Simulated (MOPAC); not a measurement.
Run report: TiCl$_{4}$, frequency calculation

TiCl$_{4}$, SMILES [Cl][Ti]([Cl])([Cl])[Cl], computed with PM6-D3, closed shell, dispersion D3 (MOPAC 23.2.5).

The geometry was optimised with PM6-D3.

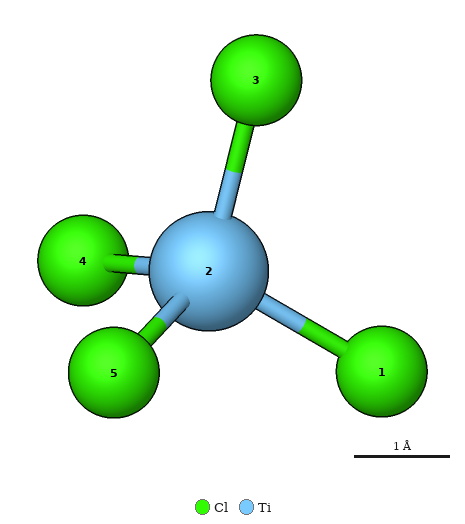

**Figure 1.** The input geometry (ball-and-stick view, seen at a tilt; atoms are numbered from 1 in the order of the input). Sticks mark near contacts. Bond lengths as drawn: Cl–Ti 2.18 Å.

The input (job.mop):
```
THERMO(298,398,100) FORCE PM6-D3 AUX(PRECISION=9) THREADS=1
PM6-D3 frequencies
[Cl][Ti]([Cl])([Cl])[Cl]
Cl    -1.014211 +1    -0.077846 +1     1.918931 +1
Ti     0.004742 +1    -0.007245 +1    -0.001566 +1
Cl     1.765027 +1    -1.283411 +1     0.064549 +1
Cl    -1.339685 +1    -0.706428 +1    -1.562056 +1
Cl     0.608027 +1     2.038783 +1    -0.427466 +1
```

Machine: 1 thread of Intel Xeon (Emerald Rapids), 16 GiB of memory available, shared host.

Command:
```bash
mopac job.mop
```

The program's output:
```
MOPAC v23.2.5
PM6-D3 CALCULATION RESULTS

 *  PM6-D3     - CORRECT DISPERSION USING D3 METHOD
 *  FORCE      - FORCE CALCULATION SPECIFIED
 *  THREADS=1  - MULTI-THREADING NOT USED
 *  AUX        - OUTPUT AUXILIARY INFORMATION
 *  THERMO     - THERMODYNAMIC QUANTITIES TO BE CALCULATED
THERMO(298,398,100) FORCE PM6-D3 AUX(PRECISION=9) THREADS=1
 PM6-D3 frequencies
 [Cl][Ti]([Cl])([Cl])[Cl]
   ATOM   CHEMICAL          X               Y               Z
  NUMBER   SYMBOL      (ANGSTROMS)     (ANGSTROMS)     (ANGSTROMS)

     1      Cl         -1.01421100  *  -0.07784600  *   1.91893100  *
     2      Ti          0.00474200  *  -0.00724500  *  -0.00156600  *
     3      Cl          1.76502700  *  -1.28341100  *   0.06454900  *
     4      Cl         -1.33968500  *  -0.70642800  *  -1.56205600  *
     5      Cl          0.60802700  *   2.03878300  *  -0.42746600  *

          CARTESIAN COORDINATES

    NO.       ATOM           X           Y           Z

     1        Cl         -1.0142     -0.0778      1.9189
     2        Ti          0.0047     -0.0072     -0.0016
     3        Cl          1.7650     -1.2834      0.0645
     4        Cl         -1.3397     -0.7064     -1.5621
     5        Cl          0.6080      2.0388     -0.4275

           Empirical Formula: Cl4 Ti  =     5 atoms

      MOLECULAR POINT GROUP   :   Td

      RHF CALCULATION, NO. OF DOUBLY OCCUPIED LEVELS = 16

          HEAT OF FORMATION =    -175.668022 KCALS/MOLE

          CARTESIAN COORDINATE DERIVATIVES

   NUMBER  ATOM         X            Y            Z

     1      Cl      0.000432     0.003867    -0.002494
     2      Ti      0.002871    -0.005279     0.008391
     3      Cl     -0.003502     0.001626    -0.001190
     4      Cl      0.000423     0.000565    -0.004485
     5      Cl     -0.000224    -0.000779    -0.000223

 DIPOLE           X         Y         Z       TOTAL
 POINT-CHG.     0.000    -0.000     0.000     0.000
 HYBRID         0.000    -0.000     0.000     0.000
 SUM            0.000    -0.000     0.000     0.000

          GRADIENT NORM =   0.01287

          MOLECULAR WEIGHT =  189.71

          ROTATIONAL CONSTANTS IN CM(-1)

          A =    0.03768777   B =    0.03768476   C =    0.03768334

           PRINCIPAL MOMENTS OF INERTIA IN UNITS OF 10**(-40)*GRAM-CM**2

          A =      742.7544   B =      742.8135   C =      742.8415

          ORIENTATION OF MOLECULE IN FORCE CALCULATION

    NO.       ATOM         X         Y         Z

     1         Cl      -2.1752   -0.0000    0.0000
     2         Ti       0.0000   -0.0000    0.0000
     3         Cl       0.7248    2.0509    0.0000
     4         Cl       0.7253   -1.0255    1.7760
     5         Cl       0.7251   -1.0253   -1.7761

    FIRST DERIVATIVES WILL BE USED IN THE CALCULATION OF SECOND DERIVATIVES

          ESTIMATED TIME TO COMPLETE CALCULATION =        0.23 SECONDS

    FOR POINT-GROUP Td   THERE ARE  24 UNIQUE SYMMETRY FUNCTIONS.

 STEP:   1 TIME =     0.02 SECS, INTEGRAL =      0.02 TIME LEFT: 172799.98
 STEP:   2 TIME =     0.02 SECS, INTEGRAL =      0.03 TIME LEFT: 172799.96
 STEP:   3 TIME =     0.02 SECS, INTEGRAL =      0.05 TIME LEFT: 172799.94
 STEP:   4 TIME =     0.02 SECS, INTEGRAL =      0.07 TIME LEFT: 172799.92
 STEP:   5 TIME =     0.02 SECS, INTEGRAL =      0.09 TIME LEFT: 172799.91
 STEP:   6 TIME =     0.01 SECS, INTEGRAL =      0.09 TIME LEFT: 172799.90
 STEP:   7                       INTEGRAL =      0.09 TIME LEFT: 172799.90
 STEP:   8                       INTEGRAL =      0.09 TIME LEFT: 172799.90
 STEP:   9                       INTEGRAL =      0.09 TIME LEFT: 172799.90
 STEP:  10                       INTEGRAL =      0.09 TIME LEFT: 172799.90
 STEP:  11                       INTEGRAL =      0.09 TIME LEFT: 172799.90
 STEP:  12                       INTEGRAL =      0.09 TIME LEFT: 172799.90
 STEP:  13                       INTEGRAL =      0.09 TIME LEFT: 172799.90
 STEP:  14                       INTEGRAL =      0.09 TIME LEFT: 172799.90
 STEP:  15                       INTEGRAL =      0.09 TIME LEFT: 172799.90

(To convert to Hartree/Bohr^2, multiply by (10^(-21) x N x a0^2)/(4.184 x 627.51) =  0.0642)

           FORCE MATRIX IN MILLIDYNES/ANGSTROM

                 Cl  1      Ti  2      Cl  3      Cl  4      Cl  5
 ------------------------------------------------------------------
    Cl    1   1.692198
    Ti    2   1.522198   4.102207
    Cl    3   0.136545   1.521752   1.692198
    Cl    4   0.136428   1.521812   0.136428   1.692198
    Cl    5   0.136422   1.521740   0.136422   0.136422   1.692198

          HEAT OF FORMATION =    -175.668022 KCALS/MOLE

          ZERO POINT ENERGY       2.918 KCAL/MOL

           NORMAL COORDINATE ANALYSIS (Total motion = 1 Angstrom)

   Root No.       1         2         3         4         5         6         7         8

                 1 E       1 E       1 T2      1 T2      1 T2      1 A1      2 T2      2 T2

                  95.4      95.4     123.5     123.5     123.5     311.4     389.5     389.5

           1   -0.0000   -0.0000    0.2059   -0.0503   -0.0143    0.2500   -0.3234    0.0635
           2    0.2500    0.0032   -0.0487   -0.1916   -0.0275    0.0000   -0.0026   -0.0112
           3    0.0031   -0.2500   -0.0064    0.0299   -0.1972   -0.0000   -0.0005    0.0025
           4    0.0000   -0.0000    0.1786   -0.0436   -0.0124   -0.0000    0.3426   -0.0673
           5   -0.0000   -0.0000    0.0450    0.1769    0.0254    0.0000    0.0748    0.3234
           6    0.0000    0.0000    0.0059   -0.0276    0.1821    0.0000    0.0161   -0.0709
           7   -0.2357   -0.0029   -0.1175    0.1607    0.0281   -0.0833   -0.0678   -0.0833
           8    0.0833    0.0010    0.1662    0.1294    0.0142   -0.2357   -0.1609   -0.2534
           9   -0.0031    0.2500   -0.0064    0.0299   -0.1972   -0.0000   -0.0006    0.0025
          10    0.1153    0.2056   -0.1613   -0.0426    0.1123   -0.0834   -0.0398    0.0729
          11   -0.1685    0.1422   -0.0942   -0.0646   -0.1672    0.1179    0.0369   -0.1110
          12   -0.1443   -0.0018    0.0724   -0.1900    0.0449   -0.2041   -0.0689    0.1753
          13    0.1204   -0.2026   -0.1685   -0.0089   -0.1094   -0.0833   -0.0318    0.0378
          14   -0.1648   -0.1464   -0.0841   -0.1121    0.1462    0.1178    0.0256   -0.0613
          15    0.1443    0.0018   -0.0676    0.1675    0.1036    0.2041    0.0483   -0.0844

   Root No.       9

                 2 T2

                 389.5

           1    0.0304
           2   -0.0025
           3   -0.0123
           4   -0.0322
           5    0.0712
           6    0.3555
           7   -0.0160
           8   -0.0509
           9   -0.0123
          10   -0.0735
          11    0.1030
          12   -0.1949
          13    0.1026
          14   -0.1459
          15   -0.2608

           MASS-WEIGHTED COORDINATE ANALYSIS (NORMAL COORDINATES)

   Root No.       1         2         3         4         5         6         7         8

                 1 E       1 E       1 T2      1 T2      1 T2      1 A1      2 T2      2 T2

                  95.4      95.4     123.5     123.5     123.5     311.4     389.5     389.5

           1   -0.0000    0.0000    0.4455   -0.1128   -0.0372    0.5000   -0.5781    0.1171
           2    0.4989    0.0337   -0.1091   -0.4171   -0.0420    0.0000   -0.0046   -0.0208
           3   -0.0337    0.4989   -0.0233    0.0494   -0.4297   -0.0000   -0.0009    0.0045
           4    0.0000    0.0000    0.4492   -0.1138   -0.0374   -0.0000    0.7118   -0.1443
           5   -0.0000    0.0000    0.1172    0.4476    0.0451    0.0000    0.1539    0.6986
           6    0.0000   -0.0000    0.0250   -0.0530    0.4612    0.0000    0.0322   -0.1503
           7   -0.4703   -0.0318   -0.2518    0.3523    0.0541   -0.1666   -0.1209   -0.1549
           8    0.1663    0.0112    0.3627    0.2795    0.0125   -0.4714   -0.2866   -0.4712
           9    0.0337   -0.4989   -0.0233    0.0494   -0.4297   -0.0000   -0.0010    0.0045
          10    0.2627   -0.3914   -0.3448   -0.0814    0.2548   -0.1667   -0.0711    0.1348
          11   -0.3131   -0.3105   -0.2134   -0.1521   -0.3529    0.2357    0.0659   -0.2053
          12   -0.2880   -0.0194    0.1572   -0.4096    0.1087   -0.4082   -0.1230    0.3239
          13    0.2077    0.4232   -0.3710   -0.0258   -0.2282   -0.1667   -0.0573    0.0707
          14   -0.3520    0.2656   -0.1763   -0.2306    0.3300    0.2357    0.0464   -0.1147
          15    0.2880    0.0194   -0.1397    0.3724    0.2147    0.4083    0.0874   -0.1582

   Root No.       9

                 2 T2

                 389.5

           1    0.0509
           2   -0.0042
           3   -0.0212
           4   -0.0626
           5    0.1404
           6    0.7126
           7   -0.0272
           8   -0.0864
           9   -0.0212
          10   -0.1272
          11    0.1783
          12   -0.3373
          13    0.1763
          14   -0.2509
          15   -0.4485

          DESCRIPTION OF VIBRATIONS

 VIBRATION          2    1E          ATOM PAIR     ENERGY CONTRIBUTION    RADIAL
 FREQUENCY            95.37         Ti2 -- Cl3         +25.0% ( 37.8%)      0.0%
 TRANSITION DIPOLE   0.0000         Cl1 -- Ti2         +25.0% ( 37.8%)      0.0%
 TRAVEL (Ang.)       0.2824         Ti2 -- Cl5         +25.0% ( 37.8%)      0.0%
 REDUCED MASS        8.8633         Ti2 -- Cl4         +25.0% ( 37.8%)      0.0%
 EFFECTIVE MASS     35.4530
 FORCE CONSTANT      0.0475

 VIBRATION          5    1T2         ATOM PAIR     ENERGY CONTRIBUTION    RADIAL
 FREQUENCY           123.51         Ti2 -- Cl3         +31.1% (118.1%)      0.0%
 TRANSITION DIPOLE   0.7215         Cl1 -- Ti2         +31.1% (118.0%)      0.0%
 TRAVEL (Ang.)       0.2664         Ti2 -- Cl4         +21.1% ( 97.2%)      0.0%
 REDUCED MASS        7.6936         Ti2 -- Cl5         +16.7% ( 86.5%)      0.0%
 EFFECTIVE MASS     39.0522
 FORCE CONSTANT      0.0691

 VIBRATION          6    1A1         ATOM PAIR     ENERGY CONTRIBUTION    RADIAL
 FREQUENCY           311.36         Cl1 -- Ti2         +25.0% ( 45.6%)    100.0%
 TRANSITION DIPOLE   0.0000         Ti2 -- Cl3         +25.0% ( 45.6%)    100.0%
 TRAVEL (Ang.)       0.1563         Ti2 -- Cl4         +25.0% ( 45.6%)    100.0%
 REDUCED MASS        8.8633         Ti2 -- Cl5         +25.0% ( 45.6%)    100.0%
 EFFECTIVE MASS     35.4530
 FORCE CONSTANT      0.5063

 VIBRATION          9    2T2         ATOM PAIR     ENERGY CONTRIBUTION    RADIAL
 FREQUENCY           389.49         Ti2 -- Cl5         +39.4% ( 86.5%)     94.3%
 TRANSITION DIPOLE   6.4034         Ti2 -- Cl4         +28.6% ( 73.7%)     72.6%
 TRAVEL (Ang.)       0.0993         Ti2 -- Cl3         +16.2% ( 55.5%)      6.9%
 REDUCED MASS       17.5450         Cl1 -- Ti2         +15.7% ( 54.7%)      2.3%
 EFFECTIVE MASS     41.8453
 FORCE CONSTANT      1.5682

      SYMMETRY NUMBER FOR POINT-GROUP Td  = 12

          SYSTEM IS A GROUND STATE

 [Cl][Ti]([Cl])([Cl])[Cl]
 PM6-D3 frequencies

          MOLECULE IS NOT LINEAR

          THERE ARE  9 GENUINE VIBRATIONS IN THIS SYSTEM
          THIS THERMODYNAMICS CALCULATION IS LIMITED TO
          MOLECULES WHICH HAVE NO INTERNAL ROTATIONS

                    CALCULATED THERMODYNAMIC PROPERTIES
                                          *
   TEMP. (K)   PARTITION FUNCTION   H.O.F.    ENTHALPY  HEAT CAPACITY ENTROPY
                                   KCAL/MOL   CAL/MOLE    CAL/K/MOL  CAL/K/MOL

 298.00  VIB.     0.1712D+03                  3087.5834    15.8214    20.5812
         ROT.     0.6018D+05                   888.2803     2.9808    24.8503
         INT.     0.1031D+08                  3975.8637    18.8022    45.4315
         TRA.     0.2526D+28                  1480.4672     4.9680    41.6245
         TOT.                     -175.668    5456.3309    23.7702    87.0560

 298.00  VIB.     0.1712D+03                  3087.5834    15.8214    20.5812
         ROT.     0.6018D+05                   888.2803     2.9808    24.8503
         INT.     0.1031D+08                  3975.8637    18.8022    45.4315
         TRA.     0.2526D+28                  1480.4672     4.9680    41.6245
         TOT.                     -175.668    5456.3309    23.7702    87.0560

 398.00  VIB.     0.8648D+03                  4716.6175    16.6560    25.2892
         ROT.     0.9289D+05                  1186.3609     2.9808    25.7128
         INT.     0.8033D+08                  5902.9784    19.6369    51.0020
         TRA.     0.3899D+28                  1977.2682     4.9680    43.0620
         TOT.                     -173.244    7880.2466    24.6049    94.0640

   *: NOTE: HEATS OF FORMATION ARE RELATIVE TO THE
            ELEMENTS IN THEIR STANDARD STATE AT 298K
              (=  Standard Enthalpy of Formation).

            Hvib:  Zero-point energy is not included.
                   frequencies of less than zero cm-1 are not included.
            Hrot = (3/2)RT
            Htra = (3/2)RT + pV = (5/2)RT

            Heat capacity is Cp, not Cv

           FORCE CONSTANT IN CARTESIAN COORDINATES (Millidynes/A)

    ATOM   CHEMICAL       X               Y               Z
   NUMBER   SYMBOL  FORCE CONSTANT  FORCE CONSTANT  FORCE CONSTANT

      1      Cl        1.684704        0.108706        0.108706
      2      Ti        2.368064        2.368064        2.368064
      3      Cl        0.283749        1.509661        0.108706
      4      Cl        0.283890        0.458917        1.159308
      5      Cl        0.283811        0.458870        1.159434

 *                    *
 * JOB ENDED NORMALLY *
 *                    *

 TOTAL JOB TIME:             0.12 SECONDS

 == MOPAC DONE ==
```

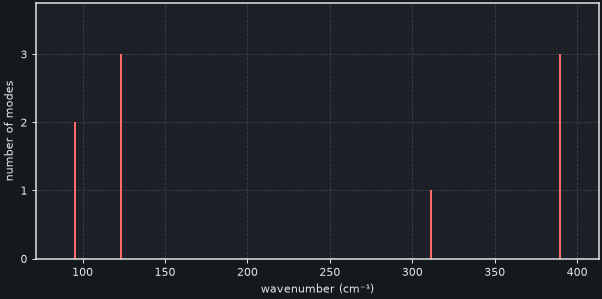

**Figure 2.** Harmonic vibrational wavenumbers from the force constants; neighbouring modes closer than 3 cm⁻¹ are counted in one stick. 9 modes from 95 to 389 cm⁻¹, none imaginary.

Summary:

- outcome: converged
- heat of formation: −175.67 kcal/mol
- basis functions: 45
- zero-point energy: 0.004650 hartree
- wavenumbers, lowest and highest: 95 and 389 cm⁻¹
- peak memory: 0.07 GiB

Notes:

MOPAC's energies along a path are heats of formation.
